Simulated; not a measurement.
# AlBH₆OSi with the probe H: a probe moved round a molecule

How does the energy of AlBH₆OSi (SMILES B[SiH2][AlH][OH]) with the probe H change over two coordinates at once? A grid of runs gives the map.

Computed with an electronic-structure code. Level: UHF-MP2, frozen core/def2-SVP.

### 1 The starting structure

10 atoms, charge 0, spin multiplicity 1.

Atoms are counted from 1 here; the program's logs count them from 0.

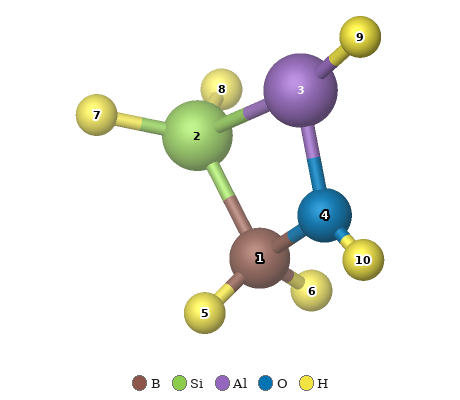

Start geometry, drawn with boron brown, silicon green, aluminium purple, oxygen blue, hydrogen yellow; atoms are numbered from 1 in the order of the file.

Coordinates:

```
B    -0.4917    0.8583   -0.6170
Si   -1.1126   -0.9646    0.1306
Al    1.2032   -0.7787    0.8190
O     1.0534    0.8085   -0.0783
H    -0.4633    0.8858   -1.8425
H    -1.0495    1.8059   -0.0742
H    -1.3579   -2.1500   -0.7708
H    -2.0638   -1.0623    1.2983
H     2.6764   -0.9824    1.4336
H     1.6059    1.5795   -0.2987
```

This geometry comes from a loose relaxation at PBE in a small basis, which is not shown.

### 2 The minimum at this level

Input file input.yaml:

```yaml
crystal:
  periodic: [false, false, false]
  atoms:
    - { symbol: B, position_ang: [-0.491703, 0.858317, -0.616998] }
    - { symbol: Si, position_ang: [-1.112596, -0.964644, 0.130624] }
    - { symbol: Al, position_ang: [1.203181, -0.778664, 0.819008] }
    - { symbol: O, position_ang: [1.053379, 0.808464, -0.078318] }
    - { symbol: H, position_ang: [-0.463309, 0.885819, -1.842458] }
    - { symbol: H, position_ang: [-1.049546, 1.805876, -0.07422] }
    - { symbol: H, position_ang: [-1.35793, -2.150047, -0.770821] }
    - { symbol: H, position_ang: [-2.063792, -1.062277, 1.298258] }
    - { symbol: H, position_ang: [2.676418, -0.982356, 1.433645] }
    - { symbol: H, position_ang: [1.605899, 1.579532, -0.298722] }
basis:
  gaussian: { orbitals: def2-SVP }
hamiltonian:
  xc: hf
output:
  forces: true
correlation:
  method: mp2
relax:
  f_tol: 0.003
  max_steps: 120
```

The run is started by

```sh
dft run input.yaml --threads 1 --pin off --max-ram 2560MiB --backend cpu --events-out ev --progress --plain --runs-dir out
```

Standard output:

```text
Warning: RAYON_NUM_THREADS=1 ignored (pool sized by the plan → 1); use --threads N
The last accepted step is kept in <dir> (removed where the run ends without a failure and the disk answers)
Engine: dft, aarch64-unknown-linux-gnu
Functional definition: HF
  exchange = exact_x
  correlation = 0
these checks for a lower state are left out or cut short: cluster_reference
977 factors; integrals over basis functions are off by at most 3.9e-4 eV
mean field evaluation 1: about -17239.7754 eV, gradient 3.0e1 eV
mean field evaluation 2: about -17239.8451 eV, gradient 3.0e1 eV
mean field evaluation 4: about -17242.4644 eV, gradient 3.6e0 eV
mean field evaluation 8: about -17242.5213 eV, gradient 2.9e-4 eV
mean field -17242.52128374 eV, -633.6509697768 hartree, gradient 9.2e-6 eV, S^2 0.000000; 0 other end points of the search recorded, 0 dependent functions left out
12 core orbitals not correlated: weight in the atoms' cores, before any rotation towards them, 1.000 or more for the frozen orbitals, at most 0.000 for the correlated occupied ones
reference -17242.52128374 eV, -633.6509697768 hartree; 11, 11 occupied and 71, 71 virtual orbitals, 977 factors
second order -12.25788571 eV of doubles, -0.00000000 eV of singles
the calculation of the forces begins
relax step   1: F+E_penalty+E_count = -17254.77916945 eV  Δ(F+E_penalty+E_count) = +0.000e0 eV  max|allowed force component| = 4.334e-1 eV/Å  Δτ_max = 0.0000 Å  (45 SCF iters, accepted)
these checks for a lower state are left out or cut short: starts, cluster_reference, orbital_swaps, neighbouring_geometries, increment
977 factors; integrals over basis functions are off by at most 3.8e-4 eV
mean field evaluation 16: about -17242.5625 eV, gradient 5.1e-1 eV
mean field -17242.56313101 eV, -633.6525076356 hartree, gradient 2.2e-6 eV, S^2 0.000000; 0 other end points of the search recorded, 0 dependent functions left out
12 core orbitals not correlated: weight in the atoms' cores, before any rotation towards them, 1.000 or more for the frozen orbitals, at most 0.000 for the correlated occupied ones
reference -17242.56313101 eV, -633.6525076356 hartree; 11, 11 occupied and 71, 71 virtual orbitals, 977 factors
second order -12.24111379 eV of doubles, -0.00000000 eV of singles
the calculation of the forces begins
relax step   2: F+E_penalty+E_count = -17254.80424480 eV  Δ(F+E_penalty+E_count) = -2.508e-2 eV  max|allowed force component| = 1.729e-1 eV/Å  Δτ_max = 0.0261 Å  (48 SCF iters, accepted)
these checks for a lower state are left out or cut short: starts, cluster_reference, orbital_swaps, neighbouring_geometries, increment
977 factors; integrals over basis functions are off by at most 3.8e-4 eV
mean field evaluation 32: about -17242.5691 eV, gradient 2.2e-6 eV
mean field -17242.56912964 eV, -633.6527280813 hartree, gradient 2.2e-6 eV, S^2 0.000000; 0 other end points of the search recorded, 0 dependent functions left out
12 core orbitals not correlated: weight in the atoms' cores, before any rotation towards them, 1.000 or more for the frozen orbitals, at most 0.000 for the correlated occupied ones
reference -17242.56912964 eV, -633.6527280813 hartree; 11, 11 occupied and 71, 71 virtual orbitals, 977 factors
second order -12.23738598 eV of doubles, -0.00000000 eV of singles
the calculation of the forces begins
relax step   3: F+E_penalty+E_count = -17254.80651563 eV  Δ(F+E_penalty+E_count) = -2.271e-3 eV  max|allowed force component| = 9.474e-2 eV/Å  Δτ_max = 0.0095 Å  (48 SCF iters, accepted)
these checks for a lower state are left out or cut short: starts, cluster_reference, orbital_swaps, neighbouring_geometries, increment
977 factors; integrals over basis functions are off by at most 3.8e-4 eV
mean field -17242.57161741 eV, -633.6528195051 hartree, gradient 2.2e-6 eV, S^2 0.000000; 0 other end points of the search recorded, 0 dependent functions left out
12 core orbitals not correlated: weight in the atoms' cores, before any rotation towards them, 1.000 or more for the frozen orbitals, at most 0.000 for the correlated occupied ones
reference -17242.57161741 eV, -633.6528195051 hartree; 11, 11 occupied and 71, 71 virtual orbitals, 977 factors
second order -12.23546147 eV of doubles, -0.00000000 eV of singles
the calculation of the forces begins
relax step   4: F+E_penalty+E_count = -17254.80707888 eV  Δ(F+E_penalty+E_count) = -5.633e-4 eV  max|allowed force component| = 5.942e-2 eV/Å  Δτ_max = 0.0039 Å  (48 SCF iters, accepted)
these checks for a lower state are left out or cut short: starts, cluster_reference, orbital_swaps, neighbouring_geometries, increment
977 factors; integrals over basis functions are off by at most 3.8e-4 eV
mean field -17242.57246454 eV, -633.6528506364 hartree, gradient 2.2e-6 eV, S^2 0.000000; 0 other end points of the search recorded, 0 dependent functions left out
12 core orbitals not correlated: weight in the atoms' cores, before any rotation towards them, 1.000 or more for the frozen orbitals, at most 0.000 for the correlated occupied ones
reference -17242.57246454 eV, -633.6528506364 hartree; 11, 11 occupied and 71, 71 virtual orbitals, 977 factors
second order -12.23460752 eV of doubles, -0.00000000 eV of singles
the calculation of the forces begins
relax step   5: F+E_penalty+E_count = -17254.80707206 eV  Δ(F+E_penalty+E_count) = +6.819e-6 eV  max|allowed force component| = 3.653e-2 eV/Å  Δτ_max = 0.0118 Å  (47 SCF iters, rejected (line search))
these checks for a lower state are left out or cut short: starts, cluster_reference, orbital_swaps, neighbouring_geometries, increment
977 factors; integrals over basis functions are off by at most 3.8e-4 eV
mean field evaluation 64: about -17242.5735 eV, gradient 3.5e-5 eV
mean field -17242.57354303 eV, -633.6528902701 hartree, gradient 2.2e-6 eV, S^2 0.000000; 0 other end points of the search recorded, 0 dependent functions left out
12 core orbitals not correlated: weight in the atoms' cores, before any rotation towards them, 1.000 or more for the frozen orbitals, at most 0.000 for the correlated occupied ones
reference -17242.57354303 eV, -633.6528902701 hartree; 11, 11 occupied and 71, 71 virtual orbitals, 977 factors
second order -12.23379965 eV of doubles, -0.00000000 eV of singles
the calculation of the forces begins
relax step   6: F+E_penalty+E_count = -17254.80734267 eV  Δ(F+E_penalty+E_count) = -2.638e-4 eV  max|allowed force component| = 1.157e-2 eV/Å  Δτ_max = 0.0052 Å  (48 SCF iters, accepted)
these checks for a lower state are left out or cut short: starts, cluster_reference, orbital_swaps, neighbouring_geometries, increment
977 factors; integrals over basis functions are off by at most 3.8e-4 eV
mean field -17242.57340051 eV, -633.6528850328 hartree, gradient 1.7e-6 eV, S^2 0.000000; 0 other end points of the search recorded, 0 dependent functions left out
12 core orbitals not correlated: weight in the atoms' cores, before any rotation towards them, 1.000 or more for the frozen orbitals, at most 0.000 for the correlated occupied ones
reference -17242.57340051 eV, -633.6528850328 hartree; 11, 11 occupied and 71, 71 virtual orbitals, 977 factors
second order -12.23394890 eV of doubles, -0.00000000 eV of singles
the calculation of the forces begins
relax step   7: F+E_penalty+E_count = -17254.80734942 eV  Δ(F+E_penalty+E_count) = -6.744e-6 eV  max|allowed force component| = 6.850e-3 eV/Å  Δτ_max = 0.0032 Å  (32 SCF iters, accepted)
these checks for a lower state are left out or cut short: starts, cluster_reference, orbital_swaps, neighbouring_geometries, increment
977 factors; integrals over basis functions are off by at most 3.8e-4 eV
mean field -17242.57340734 eV, -633.6528852837 hartree, gradient 1.7e-6 eV, S^2 0.000000; 0 other end points of the search recorded, 0 dependent functions left out
12 core orbitals not correlated: weight in the atoms' cores, before any rotation towards them, 1.000 or more for the frozen orbitals, at most 0.000 for the correlated occupied ones
reference -17242.57340734 eV, -633.6528852837 hartree; 11, 11 occupied and 71, 71 virtual orbitals, 977 factors
second order -12.23394580 eV of doubles, -0.00000000 eV of singles
the calculation of the forces begins
relax step   8: F+E_penalty+E_count = -17254.80735314 eV  Δ(F+E_penalty+E_count) = -3.720e-6 eV  max|allowed force component| = 5.107e-4 eV/Å  Δτ_max = 0.0016 Å  (33 SCF iters, accepted)
these checks for a lower state are left out or cut short: cluster_reference
977 factors; integrals over basis functions are off by at most 3.8e-4 eV
mean field evaluation 96: about -17242.5734 eV, gradient 2.4e-6 eV
mean field -17242.57340734 eV, -633.6528852837 hartree, gradient 1.7e-6 eV, S^2 0.000000; 1 other end points of the search recorded, 0 dependent functions left out
12 core orbitals not correlated: weight in the atoms' cores, before any rotation towards them, 1.000 or more for the frozen orbitals, at most 0.000 for the correlated occupied ones
reference -17242.57340734 eV, -633.6528852837 hartree; 11, 11 occupied and 71, 71 virtual orbitals, 977 factors
second order -12.23394580 eV of doubles, -0.00000000 eV of singles
the calculation of the forces begins
Total energy: -17254.80735314 eV, -634.1024744992 hartree
Atom 0 at    -0.507326     0.848416    -0.618117 Å, force    -0.000327    -0.000007    -0.000177 eV/Å
Atom 1 at    -1.094409    -0.979987     0.145378 Å, force     0.000163     0.000160    -0.000014 eV/Å
Atom 2 at     1.215732    -0.756655     0.809905 Å, force     0.000404    -0.000065     0.000264 eV/Å
Atom 3 at     1.050270     0.813772    -0.073993 Å, force    -0.000511     0.000346    -0.000156 eV/Å
Atom 4 at    -0.456213     0.880638    -1.831720 Å, force     0.000197    -0.000161     0.000087 eV/Å
Atom 5 at    -1.045744     1.798627    -0.085459 Å, force     0.000039    -0.000064     0.000050 eV/Å
Atom 6 at    -1.354681    -2.128356    -0.761732 Å, force    -0.000016     0.000211     0.000085 eV/Å
Atom 7 at    -2.047558    -1.051823     1.283653 Å, force     0.000257     0.000024    -0.000154 eV/Å
Atom 8 at     2.647502    -1.006306     1.426813 Å, force    -0.000226    -0.000096    -0.000145 eV/Å
Atom 9 at     1.592428     1.581694    -0.294730 Å, force     0.000019    -0.000349     0.000160 eV/Å
Dipole moment:     0.721619     0.011222     0.238095 e Å
Checks for a lower state left out: cluster_reference
```

Run time: 59 s. Hardware: 1 thread of Arm Neoverse N1, shared host; peak memory 0.2 GiB.

Step by step:

```tsv
step	energy from step 1 (eV)	largest force component (eV/Å)
1	0.0000	0.4334
2	-0.0251	0.1729
3	-0.0273	0.0947
4	-0.0279	0.0594
5	-0.0279	0.0365
6	-0.0282	0.0116
7	-0.0282	0.0069
8	-0.0282	0.0005
```

Close pairs (by a distance rule), those that changed most:

```tsv
bond	before (Å)	after (Å)	change (Å)
Al3–H9	1.609	1.579	-0.030
Si2–H7	1.509	1.486	-0.023
Si2–H8	1.509	1.486	-0.023
Al3–O4	1.829	1.810	-0.020
B1–O4	1.637	1.650	+0.013
B1–H6	1.226	1.215	-0.011
B1–H5	1.226	1.215	-0.011
Si2–Al3	2.423	2.414	-0.009
```

### 3 The part H radical alone, at the geometry typed

Input file input.yaml:

```yaml
crystal:
  periodic: [false, false, false]
  atoms:
    - { symbol: H, position_ang: [0.0, 0.0, 0.0] }
magnetization:
  spin_polarized: true
  initial_magnetization: 1
basis:
  gaussian: { orbitals: def2-SVP }
hamiltonian:
  xc: hf
```

The run is started by

```sh
dft run input.yaml --threads 1 --pin off --max-ram 2560MiB --backend cpu --events-out ev --progress --plain --runs-dir out
```

Standard output:

```text
Warning: RAYON_NUM_THREADS=1 ignored (pool sized by the plan → 1); use --threads N
Engine: dft, aarch64-unknown-linux-gnu
Functional definition: HF
  exchange = exact_x
  correlation = 0
46 factors; their error is unknown
mean field evaluation 1: about -13.5522 eV, gradient 1.6e0 eV
mean field evaluation 2: about -13.5816 eV, gradient 5.8e-1 eV
mean field evaluation 4: about -13.5861 eV, gradient 1.4e-4 eV
mean field evaluation 8: about -13.5861 eV, gradient 1.7e-10 eV
mean field -13.58605754 eV, -0.4992784057 hartree, gradient 1.7e-10 eV, S^2 0.750000; 0 other end points of the search recorded, 0 dependent functions left out
reference -13.58605754 eV, -0.4992784057 hartree; 1, 0 occupied and 4, 5 virtual orbitals, 46 factors
Total energy: -13.58605754 eV, -0.4992784057 hartree
```

It took 0.08 s on 1 thread of Arm Neoverse N1, shared host; peak memory 0.053 GiB.

### 4 The grid

The probe is moved over the molecule's main plane (x and y are the axes of that plane, centred on the molecule).

- x of the probe's H atom: 17 values from −5.20 to 5.20 Å
- y of the probe's H atom: 15 values from −4.55 to 4.55 Å

Nothing else is relaxed (molecule and probe rigid). Energies count from molecule and probe far apart, each relaxed in its own basis (no counterpoise correction). Points are written as (first, second).

The probe H moves over a plane: the molecule's main plane. The molecule is turned into the frame of its main axes, as the inputs below show.

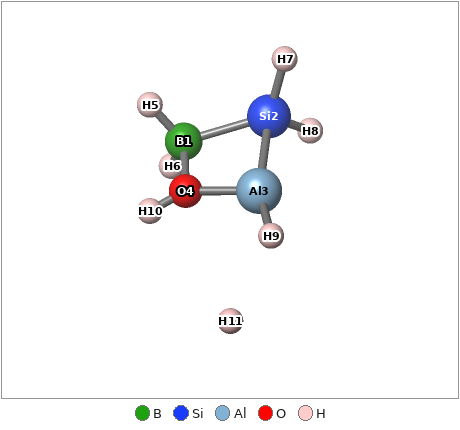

The geometry at (5.20 Å, 1.30 Å).

Of the runs on the grid, 3 are shown in the steps below; the others differ only in the two coordinates.

### 5 The run at (5.20 Å, 1.30 Å)

Input file input.yaml:

```yaml
crystal:
  periodic: [false, false, false]
  atoms:
    - { symbol: B, position_ang: [-0.621585, -1.134268, -0.000403] }
    - { symbol: Si, position_ang: [-1.377139, 0.789215, 0.000269] }
    - { symbol: Al, position_ang: [1.019804, 1.077129, -0.000316] }
    - { symbol: O, position_ang: [0.97892, -0.732076, 0.00045] }
    - { symbol: H, position_ang: [-0.832136, -1.745281, 1.028583] }
    - { symbol: H, position_ang: [-0.831336, -1.743774, -1.030464] }
    - { symbol: H, position_ang: [-2.05171, 1.334801, 1.207179] }
    - { symbol: H, position_ang: [-2.052774, 1.335268, -1.205828] }
    - { symbol: H, position_ang: [2.47348, 1.693319, -0.001257] }
    - { symbol: H, position_ang: [1.60055, -1.470955, 0.000219] }
    - { symbol: H, position_ang: [5.2, 1.3, 0.0] }
magnetization:
  spin_polarized: true
  initial_magnetization: 1
basis:
  gaussian: { orbitals: def2-SVP }
hamiltonian:
  xc: hf
output:
  forces: true
correlation:
  method: mp2
scf:
  omitted_lower_state_checks: [cluster_reference]
```

The run is started by

```sh
dft run input.yaml --threads 1 --pin off --max-ram 2560MiB --backend cpu --events-out ev --progress --plain --runs-dir out
```

Standard output:

```text
Warning: RAYON_NUM_THREADS=1 ignored (pool sized by the plan → 1); use --threads N
Engine: dft, aarch64-unknown-linux-gnu
Functional definition: HF
  exchange = exact_x
  correlation = 0
these checks for a lower state are left out or cut short: cluster_reference
960 factors; integrals over basis functions are off by at most 1.1e-3 eV
mean field evaluation 1: about -17252.8208 eV, gradient 2.2e1 eV
mean field evaluation 2: about -17252.8659 eV, gradient 2.2e1 eV
mean field evaluation 4: about -17256.0576 eV, gradient 2.9e0 eV
mean field evaluation 8: about -17256.1449 eV, gradient 1.8e-1 eV
mean field -17256.14553734 eV, -634.1516518617 hartree, gradient 1.7e-6 eV, S^2 0.750058; 0 other end points of the search recorded, 0 dependent functions left out
12 core orbitals not correlated: weight in the atoms' cores, before any rotation towards them, 1.000 or more for the frozen orbitals, at most 0.000 for the correlated occupied ones
reference -17256.14553734 eV, -634.1516518617 hartree; 12, 11 occupied and 75, 76 virtual orbitals, 960 factors
second order -12.23888164 eV of doubles, -0.00000000 eV of singles
the calculation of the forces begins
mean field evaluation 16: about -17256.1455 eV, gradient 1.7e-6 eV
Total energy: -17268.38441898 eV, -634.6014224662 hartree
Atom 0 at    -0.621585    -1.134268    -0.000403 Å, force    -0.001291     0.000108     0.000037 eV/Å
Atom 1 at    -1.377139     0.789215     0.000269 Å, force     0.000120    -0.000253    -0.000026 eV/Å
Atom 2 at     1.019804     1.077129    -0.000316 Å, force    -0.003933     0.004777    -0.000087 eV/Å
Atom 3 at     0.978920    -0.732076     0.000450 Å, force     0.001803    -0.001173    -0.000165 eV/Å
Atom 4 at    -0.832136    -1.745281     1.028583 Å, force     0.000418     0.000291     0.000145 eV/Å
Atom 5 at    -0.831336    -1.743774    -1.030464 Å, force     0.000279     0.000189    -0.000074 eV/Å
Atom 6 at    -2.051710     1.334801     1.207179 Å, force    -0.000053    -0.000255    -0.000100 eV/Å
Atom 7 at    -2.052774     1.335268    -1.205828 Å, force     0.000127    -0.000193     0.000137 eV/Å
Atom 8 at     2.473480     1.693319    -0.001257 Å, force    -0.028405    -0.000223     0.000096 eV/Å
Atom 9 at     1.600550    -1.470955     0.000219 Å, force    -0.000222    -0.000179     0.000026 eV/Å
Atom 10 at     5.200000     1.300000     0.000000 Å, force     0.031157    -0.003090     0.000011 eV/Å
Dipole moment:     0.742025     0.156508     0.000080 e Å
Checks for a lower state left out: cluster_reference
```

Wall time 11 s (1 thread of Arm Neoverse N1, shared host); peak memory 0.27 GiB.

That is 0.9 kJ/mol from the zero.

### 6 Grid point (0.00 Å, 2.60 Å)

Changes to input.yaml since step 5:

```diff
@@ -13,3 +13,3 @@
     - { symbol: H, position_ang: [1.60055, -1.470955, 0.000219] }
-    - { symbol: H, position_ang: [5.2, 1.3, 0.0] }
+    - { symbol: H, position_ang: [0.0, 2.6, 0.0] }
 magnetization:
```

The run is started by

```sh
dft run input.yaml --threads 1 --pin off --max-ram 2560MiB --backend cpu --events-out ev --progress --plain --runs-dir out
```

Standard output:

```text
Warning: RAYON_NUM_THREADS=1 ignored (pool sized by the plan → 1); use --threads N
Engine: dft, aarch64-unknown-linux-gnu
Functional definition: HF
  exchange = exact_x
  correlation = 0
these checks for a lower state are left out or cut short: cluster_reference
959 factors; integrals over basis functions are off by at most 1.2e-3 eV
mean field evaluation 1: about -17253.1896 eV, gradient 2.1e1 eV
mean field evaluation 2: about -17253.2353 eV, gradient 2.2e1 eV
mean field evaluation 4: about -17256.0816 eV, gradient 2.8e0 eV
mean field evaluation 8: about -17256.1841 eV, gradient 1.9e-1 eV
mean field -17256.18579714 eV, -634.1531313819 hartree, gradient 3.8e-6 eV, S^2 0.777827; 0 other end points of the search recorded, 0 dependent functions left out
12 core orbitals not correlated: weight in the atoms' cores, before any rotation towards them, 1.000 or more for the frozen orbitals, at most 0.000 for the correlated occupied ones
reference -17256.18579714 eV, -634.1531313819 hartree; 12, 11 occupied and 75, 76 virtual orbitals, 959 factors
second order -12.48770391 eV of doubles, -0.00000000 eV of singles
the calculation of the forces begins
mean field evaluation 16: about -17256.1858 eV, gradient 3.8e-6 eV
Total energy: -17268.67350104 eV, -634.6120460361 hartree
Atom 0 at    -0.621585    -1.134268    -0.000403 Å, force     0.233991    -0.154288    -0.000236 eV/Å
Atom 1 at    -1.377139     0.789215     0.000269 Å, force    -1.041842    -0.549693    -0.000295 eV/Å
Atom 2 at     1.019804     1.077129    -0.000316 Å, force     0.045392     1.233360    -0.000609 eV/Å
Atom 3 at     0.978920    -0.732076     0.000450 Å, force    -0.061513    -0.064093     0.000168 eV/Å
Atom 4 at    -0.832136    -1.745281     1.028583 Å, force    -0.043879     0.098563     0.011086 eV/Å
Atom 5 at    -0.831336    -1.743774    -1.030464 Å, force    -0.044099     0.098422    -0.010756 eV/Å
Atom 6 at    -2.051710     1.334801     1.207179 Å, force     0.121667     0.028241    -0.021398 eV/Å
Atom 7 at    -2.052774     1.335268    -1.205828 Å, force     0.121722     0.028168     0.021378 eV/Å
Atom 8 at     2.473480     1.693319    -0.001257 Å, force    -0.032721    -0.334424     0.000035 eV/Å
Atom 9 at     1.600550    -1.470955     0.000219 Å, force     0.095660    -0.048710     0.000084 eV/Å
Atom 10 at     0.000000     2.600000     0.000000 Å, force     0.605620    -0.335547     0.000543 eV/Å
Dipole moment:     0.590063    -0.096442     0.000174 e Å
Checks for a lower state left out: cluster_reference
```

It took 12 s on 1 thread of Arm Neoverse N1, shared host; peak memory 0.27 GiB.

That is −27 kJ/mol from the zero.

(Part 1 of 2 ends here.)
